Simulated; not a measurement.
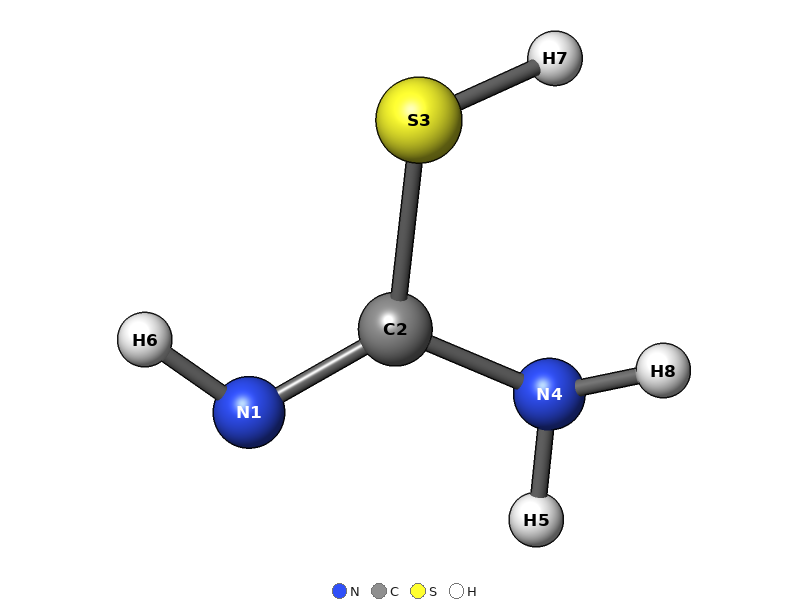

Sticks follow a distance rule. Harmonic vibrations computed with RKS PBE0-D4/def2-TZVP at a stationary point of the same level.

Minimum or transition state?

A minimum: no imaginary frequency, and the lowest mode lies at 233 cm⁻¹.

List the wavenumbers.

18 modes: 233, 358, 417, 450, 544, 656, 677, 821, 907, 1113, 1151, 1355, 1617, 1731, 2706, 3562, 3578, 3701 cm⁻¹.

Cost: the PBE0-D4/def2-TZVP vibrational analysis behind this (8 atoms in its input) took 46 s on 4 threads (processor not recorded). The program was a development build.
